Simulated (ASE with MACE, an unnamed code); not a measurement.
**P in place of Si at several sites of Σ13 (320)[001] symmetric tilt boundary in Si (56 atoms)**

At which site of Σ13 (320)[001] symmetric tilt boundary in Si (56 atoms) does P in place of Si cost least, and what about the site decides it?

Main program and level: unnamed code; Kohn-Sham DFT, PBE, PAW (set soft_2), plane waves.

### 1. Starting point

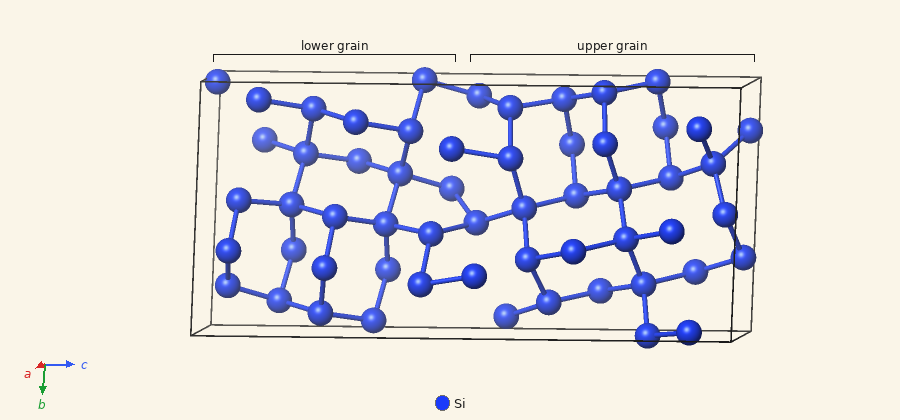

The cell as given, from the side, with the c axis across the page (silicon blue). Bonds to atoms that aren't drawn are left out. Some periodic images of atoms are drawn too.

The cell holds 56 atoms: 56 Si. Its edges and angles: a = 5.469 Å, b = 10.232 Å, c = 21.586 Å, α = 90.0°, β = 90.0°, γ = 74.5°. It derives from Si. Two grains of Si, one the mirror image of the other in the boundary plane, two boundaries a cell; of 6 trial joints (lateral shifts, openings, close atoms taken out) the lowest after a short relaxation with the MACE-MP-0b2 potential was kept (shift [0.0, 0.5] of the surface cell, opening 0.83 Å, one of each pair under 1.66 Å removed), then its atoms and the cell's length along the normal were relaxed with that potential. Lattice constants are starting values near those of PBE. Regions: lower grain, 28 atoms (28 Si); upper grain, 28 atoms (28 Si).

What the set-up can't give: The cell is under 6 Å thick along one periodic direction, so every atom has periodic images of itself close by, which move with it and show among its neighbours and in g(r).

### 2. Single point at the start

The forces at the start show how far the geometry lies from a minimum of this functional.

Input file input.yaml:

```yaml
crystal:
  lattice:
    - [5.469, 0.0, 0.0]
    - [2.7345, 9.85938, 0.0]
    - [0.0, 0.0, 21.58622]
  atoms:
    - { symbol: Si, position: [0.30053, 0.19742, 0.98302] }
    - { symbol: Si, position: [0.65729, 0.01449, 0.00674] }
    - { symbol: Si, position: [0.54941, 0.81963, 0.03649] }
    - { symbol: Si, position: [0.96073, 0.66586, 0.05016] }
    - { symbol: Si, position: [0.80167, 0.4733, 0.05992] }
    - { symbol: Si, position: [0.10083, 0.2649, 0.07804] }
    - { symbol: Si, position: [0.93221, 0.07089, 0.09442] }
    - { symbol: Si, position: [0.29291, 0.88742, 0.12343] }
    - { symbol: Si, position: [0.15921, 0.69384, 0.14181] }
    - { symbol: Si, position: [0.51021, 0.50025, 0.14698] }
    - { symbol: Si, position: [0.34867, 0.30602, 0.16411] }
    - { symbol: Si, position: [0.68772, 0.11434, 0.18741] }
    - { symbol: Si, position: [0.53147, 0.92472, 0.20931] }
    - { symbol: Si, position: [0.8805, 0.73252, 0.2261] }
    - { symbol: Si, position: [0.73493, 0.53671, 0.23645] }
    - { symbol: Si, position: [0.08395, 0.34449, 0.25325] }
    - { symbol: Si, position: [0.92768, 0.15487, 0.27514] }
    - { symbol: Si, position: [0.26673, 0.9632, 0.29844] }
    - { symbol: Si, position: [0.10521, 0.76898, 0.31556] }
    - { symbol: Si, position: [0.45614, 0.57537, 0.32071] }
    - { symbol: Si, position: [0.32249, 0.38181, 0.33913] }
    - { symbol: Si, position: [0.68315, 0.19838, 0.36812] }
    - { symbol: Si, position: [0.51456, 0.00431, 0.3845] }
    - { symbol: Si, position: [0.81374, 0.79596, 0.40262] }
    - { symbol: Si, position: [0.65467, 0.60336, 0.41236] }
    - { symbol: Si, position: [0.06597, 0.44959, 0.42605] }
    - { symbol: Si, position: [0.95812, 0.25479, 0.45577] }
    - { symbol: Si, position: [0.31468, 0.07182, 0.47948] }
    - { symbol: Si, position: [0.30053, 0.69742, 0.9795] }
    - { symbol: Si, position: [0.65729, 0.51449, 0.95578] }
    - { symbol: Si, position: [0.54941, 0.31963, 0.92602] }
    - { symbol: Si, position: [0.96073, 0.16586, 0.91235] }
    - { symbol: Si, position: [0.80167, 0.9733, 0.9026] }
    - { symbol: Si, position: [0.10083, 0.7649, 0.88448] }
    - { symbol: Si, position: [0.93221, 0.57089, 0.86809] }
    - { symbol: Si, position: [0.29291, 0.38742, 0.83909] }
    - { symbol: Si, position: [0.15921, 0.19384, 0.8207] }
    - { symbol: Si, position: [0.51021, 0.00025, 0.81553] }
    - { symbol: Si, position: [0.34867, 0.80602, 0.79841] }
    - { symbol: Si, position: [0.68772, 0.61434, 0.77511] }
    - { symbol: Si, position: [0.53147, 0.42472, 0.7532] }
    - { symbol: Si, position: [0.8805, 0.23252, 0.73641] }
    - { symbol: Si, position: [0.73493, 0.03671, 0.72607] }
    - { symbol: Si, position: [0.08395, 0.84449, 0.70927] }
    - { symbol: Si, position: [0.92768, 0.65487, 0.68738] }
    - { symbol: Si, position: [0.26673, 0.4632, 0.66408] }
    - { symbol: Si, position: [0.10521, 0.26898, 0.64696] }
    - { symbol: Si, position: [0.45614, 0.07537, 0.6418] }
    - { symbol: Si, position: [0.32249, 0.88181, 0.62339] }
    - { symbol: Si, position: [0.68315, 0.69838, 0.5944] }
    - { symbol: Si, position: [0.51456, 0.50431, 0.57802] }
    - { symbol: Si, position: [0.81374, 0.29596, 0.5599] }
    - { symbol: Si, position: [0.65467, 0.10336, 0.55016] }
    - { symbol: Si, position: [0.06597, 0.94959, 0.53647] }
    - { symbol: Si, position: [0.95812, 0.75479, 0.50674] }
    - { symbol: Si, position: [0.31468, 0.57182, 0.48303] }
kpoints:
  mp_grid: { grid: [2, 1, 1] }
hamiltonian:
  xc: pbe
scf:
  occupations: { method: fermi_dirac, width: 0.025 }
output:
  forces: true
```

The run is started by

```
$ dft run input.yaml --threads 4 --pin off --max-ram 8192MiB --backend cpu --events-out ev --progress --plain --runs-dir out
```

Numbers of over 12 decimals in the logs are rounded to 6 here.

What it wrote:

```text
Warning: the atoms were moved onto the symmetric positions of the space group found under crystal.symmetry.tolerance 1.0e-5 (fractional; no operation is sought that the atoms, as they stand in a round, miss by more than twice it, and no atom is moved by as much as it), and the run uses the moved positions. [...]
Engine: dft, aarch64-unknown-linux-gnu
Pseudopotentials: kind: paw
Pseudopotential: Si, paw, valence charge 4, recommended cutoff 420 eV (normal), Si.paw
[... 5 lines on functional and potentials left out ...]
Crystal: 56 atoms, lattice volume = 1163.949 Å³
Basis set: ecut = 420 eV, 22709 PW (Γ), exchange–correlation on 80×144×300 points (8 copies of the dense FFT grid, shifted against one another)
Bands: 168, of which v1, the nominal top of the filled ones, is band 112 counted from 1 (111 counted from 0)
Symmetry: 2 space group operations
Space group: Pc (ITA 7), of the structure as read, at distance tolerance 1.1e-4 Å
k-points: 2
[... 3 lines on functional and potentials left out ...]
Initial density: superposition of atomic densities (neutral atoms: chi_scale 0, normalization atom), corrected by the library's trained network
Initial wavefunctions: pseudopotential atomic-orbital guess
Functional: x = pbe(κ = 0.804, μ = 0.219515), c = pbe(β = 0.066725)
SCF iter   1: F=—  HF=-35599.926482 eV  |F-HF|=—  |Δ(HF+E_count)|=         —  Δρ=2.16e-3  dr2=9.94e-2  ethr=1.77e-3  ⟨swp⟩=6.0  Hψ=1579  notcnv=0  defer=69
preconditioner: auto → Resta (q_TF=auto, 2.073 Å⁻¹)  ε∞=5.5  [insulator: Δε(μ)=0.807 eV  Ē_g=7.684 eV  σ=0.025 eV  W_gap=1.00  n_scr=172 (ndim 8)  ℏωp=16.3 eV  f_vac=0.000  D(μ)=0.00/eV (n_scr^D=0)  ε∞_Penn≈5.5]
SCF iter   2: F=—  HF=-35599.918814 eV  |F-HF|=—  |Δ(HF+E_count)|=   7.67e-3  Δρ=1.19e-3  dr2=2.72e-2  ethr=4.44e-5  ⟨swp⟩=2.5  Hψ=561  notcnv=0  defer=87
SCF iter   3: F=—  HF=-35599.916806 eV  |F-HF|=—  |Δ(HF+E_count)|=   2.01e-3  Δρ=1.91e-4  dr2=5.76e-4  ethr=1.21e-5  ⟨swp⟩=2.0  Hψ=402  notcnv=0  defer=11
automatic band count: iteration 3 solves 130 bands in place of 168: the levels show a gap, and the empty bands left out lie too high to hold charge; the band table lists the bands solved (type scf.n_extra_bands for more)
SCF iter   4: F=—  HF=-35599.917174 eV  |F-HF|=—  |Δ(HF+E_count)|=   3.68e-4  Δρ=4.70e-5  dr2=3.83e-5  ethr=2.57e-7  ⟨swp⟩=2.0  Hψ=466  notcnv=0  defer=11
SCF iter   5: F=—  HF=-35599.917196 eV  |F-HF|=—  |Δ(HF+E_count)|=   2.18e-5  Δρ=1.21e-5  dr2=2.12e-6  ethr=1.71e-8  ⟨swp⟩=2.0  Hψ=466  notcnv=0  defer=11
SCF iter   6: F=—  HF=-35599.917199 eV  |F-HF|=—  |Δ(HF+E_count)|=   2.33e-6  Δρ=2.86e-6  dr2=2.00e-7  ethr=9.46e-10  ⟨swp⟩=2.0  Hψ=465  notcnv=0  defer=11
SCF iter   7: F=-35599.917199 eV  HF=-35599.917199 eV  |F-HF|=6.24e-9  |Δ(HF+E_count)|=   1.48e-7  Δρ=5.99e-7  dr2=9.10e-9  ethr=4.46e-11  ⟨swp⟩=4.5  Hψ=925  notcnv=0
SCF 1 converged in 7 iterations: F = -35599.917199 eV  dr2 = 9.10e-9
  greatest PAW one-centre occupation: 0.637 electrons in one spin orbital (limit 2), on the Si atom at site 47 (counted from 0), in its partial waves of l = 0
SCF converged after 7 iterations
Free energy (F): -35599.917199 eV
Harris-Foulkes:  -35599.917199 eV  (|F-HF|=6.24e-9)
Internal energy: -35599.917199 eV  (E = F + TS)
E sigma→0 (E₀):  -35599.917199 eV
Entropy (-TS):   -0.000000 eV (-0.000 meV/atom)
Fermi energy:    6.090984 eV
--- Per-component energies (eV) ---
  E_band       = 195.980497
  E_kinetic    = 2231.143693
  E_local      = -1687.303931  (includes V_loc(G=0)·N_el)
  E_nonlocal   = 1443.392041
  E_hartree    = 472.048748
  E_xc         = -3077.017154
  E_vxc        = -2599.903923  (∫ρ·V_xc dr)
  E_paw        = -28712.052092  (= ΣΔE_a)
  E_vpaw       = -135.444330  (= ΣTr[D̂ρ^β])
  E_aug_tail   = 0.000346  (compensation charges beyond the density's cutoff)
  E_ewald      = -6270.128850
  E_smearing   = -0.000000  (= −TS)
  E_closure    = 0.000000  (closes the sum)
  Σ components = -35599.917199   (vs F -35599.917199, Δ=0.00e0)
--- Forces (eV/Å), atoms counted from 1 ---
  atom   1  Si     0.06064715     0.09619700     0.01630029
  atom   2  Si    -0.22569992    -0.12002802    -0.13284119
  atom   3  Si     0.01191845     0.10108754    -0.06899541
  atom   4  Si     0.20494564    -0.02811347     0.06582600
  atom   5  Si     0.19254759     0.03448146    -0.19379709
  atom   6  Si    -0.12499280    -0.02168554    -0.04269671
  atom   7  Si     0.04632912    -0.01087618    -0.27558170
  atom   8  Si     0.00677264    -0.10206090     0.05710506
  atom   9  Si     0.09565039     0.28538792     0.20941543
  atom  10  Si    -0.09950259     0.02137886    -0.24059605
  atom  11  Si     0.02030802    -0.03705740    -0.09300168
  atom  12  Si    -0.12658995    -0.16387084     0.11993081
  atom  13  Si     0.03214117     0.20136530    -0.03809938
  atom  14  Si    -0.18173726    -0.07191654    -0.06363621
[...]
atom  55  Si     0.21928377     0.11453620    -0.13346782
  atom  56  Si    -0.05176874    -0.09651467     0.01359756
  max |Σ_I F_I| component: 1.51e-6 eV/Å
```

Run time: 7.8 s. Hardware: 4 threads of Arm Neoverse V1, shared host; peak memory 2.5 GiB; 28 s of CPU time.

In the SCF lines HF is the Harris–Foulkes energy and dr2 the Hartree energy of the density residual, in eV; the loop may stop once dr2 is under the threshold and the program's other checks hold. Hψ counts applications of the Hamiltonian.

The program notes that positions were snapped to a detected symmetry.

The r.m.s. force at the start is 0.13 eV/Å.

### 3. Relaxation

The atoms are relaxed in the fixed cell, aiming at the force tolerance of the input.

Input file input.yaml:

```yaml
crystal:
  lattice:
    - [5.469, 0.0, 0.0]
    - [2.7345, 9.85938, 0.0]
    - [0.0, 0.0, 21.58622]
  atoms:
    [... the 56 atom lines of step 2 ...]
kpoints:
  mp_grid: { grid: [2, 1, 1] }
hamiltonian:
  xc: pbe
scf:
  occupations: { method: fermi_dirac, width: 0.025 }
output:
  forces: true
relax:
  f_tol: 0.05
  max_steps: 150
```

What it wrote:

```text
[...]
Crystal: 56 atoms, lattice volume = 1163.949 Å³
Basis set: ecut = 420 eV, 22709 PW (Γ), exchange–correlation on 80×144×300 points (8 copies of the dense FFT grid, shifted against one another)
Bands: 168, of which v1, the nominal top of the filled ones, is band 112 counted from 1 (111 counted from 0)
Symmetry: 2 space group operations
[...]
k-points: 2
[...]
SCF iter   1: F=—  HF=-35599.926482 eV  |F-HF|=—  |Δ(HF+E_count)|=         —  Δρ=2.16e-3  dr2=9.94e-2  ethr=1.77e-3  ⟨swp⟩=6.0  Hψ=1579  notcnv=0  defer=69
[...]
SCF iter   6: F=-35599.917199 eV  HF=-35599.917199 eV  |F-HF|=5.93e-8  |Δ(HF+E_count)|=   2.75e-6  Δρ=3.23e-6  dr2=2.70e-7  ethr=1.12e-9  ⟨swp⟩=1.0  Hψ=808  notcnv=0
SCF 1 converged in 6 iterations: F = -35599.917199 eV  dr2 = 2.70e-7
[...]
relax step   1: F+E_penalty+E_count = -35599.91719856 eV  Δ(F+E_penalty+E_count) = +0.000e0 eV  max|allowed force component| = 2.854e-1 eV/Å  Δτ_max = 0.0000 Å  (6 SCF iters, dr2 threshold 6.25e-5 eV, accepted)
[...]
relax step   2: F+E_penalty+E_count = -35600.15694525 eV  Δ(F+E_penalty+E_count) = -2.397e-1 eV  max|allowed force component| = 9.937e-2 eV/Å  Δτ_max = 0.1050 Å  (6 SCF iters, dr2 threshold 5.09e-6 eV, accepted)
[...]
relax step   3: F+E_penalty+E_count = -35600.17589010 eV  Δ(F+E_penalty+E_count) = -1.894e-2 eV  max|allowed force component| = 1.842e-2 eV/Å  Δτ_max = 0.0286 Å  (6 SCF iters, accepted)
SCF converged after 6 iterations
Free energy (F): -35600.175890 eV
[...]
Internal energy: -35600.175890 eV  (E = F + TS)
E sigma→0 (E₀):  -35600.175890 eV
Entropy (-TS):   -0.000000 eV (-0.000 meV/atom)
Fermi energy:    6.101070 eV
[...]
--- Forces (eV/Å), atoms counted from 1 ---
  atom   1  Si    -0.00097932    -0.00547301    -0.00775034
  atom   2  Si    -0.00187820     0.00990360     0.00143222
  atom   3  Si    -0.00260376    -0.00842668     0.00432898
  atom   4  Si     0.00962766    -0.00953924    -0.01168871
  atom   5  Si    -0.00211170     0.01455793    -0.00108103
  atom   6  Si    -0.00592120    -0.00800190     0.00544775
  atom   7  Si     0.01155249    -0.00232832     0.00287047
  atom   8  Si    -0.00010224     0.01042915    -0.01279277
  atom   9  Si     0.00322726    -0.01043167     0.01828598
  atom  10  Si    -0.00218329     0.00159826     0.00692352
  atom  11  Si     0.00695106     0.00337391     0.01150026
  atom  12  Si    -0.00096645    -0.00166157    -0.00050047
  atom  13  Si    -0.00728939     0.00020816     0.00688312
  atom  14  Si     0.00005198     0.00572661    -0.00587099
[...]
atom  55  Si     0.00200284    -0.00957022     0.00125673
  atom  56  Si     0.00091544     0.00531575    -0.00776406
  max |Σ_I F_I| component: 2.51e-6 eV/Å
--- Relaxed structure (3 steps of the walk, 3 accepted, 0 SCFs on fresh bases) ---
  F+E_penalty+E_count = -35600.17589010 eV   max|allowed force component| = 1.842e-2 eV/Å
  atoms:
    - { symbol: Si, position: [0.302149, 0.203642, 0.982186] }
    - { symbol: Si, position: [0.651638, 0.017220, 0.00542918] }
    - { symbol: Si, position: [0.554835, 0.822292, 0.037186] }
    - { symbol: Si, position: [0.971494, 0.671562, 0.052457] }
[...]
- { symbol: Si, position: [0.313236, 0.565592, 0.482185] }
```

Run time: 20 s. Hardware: 4 threads; peak memory 2.5 GiB.

The relaxation converged after 3 steps, 0.259 eV below its start, with a largest force component of 0.018 eV/Å.

(Part 1 of 3 ends here.)

[Logs are printed without paths, hosts, clocks, repeated set-up lines and the standing remarks that a program may print on its own settings, such as how far it seeks lower states.]

[Hosts, paths, dates, database ids (printed as entryN), source tags and the programs' standing remarks are cut or masked in the printed files.]
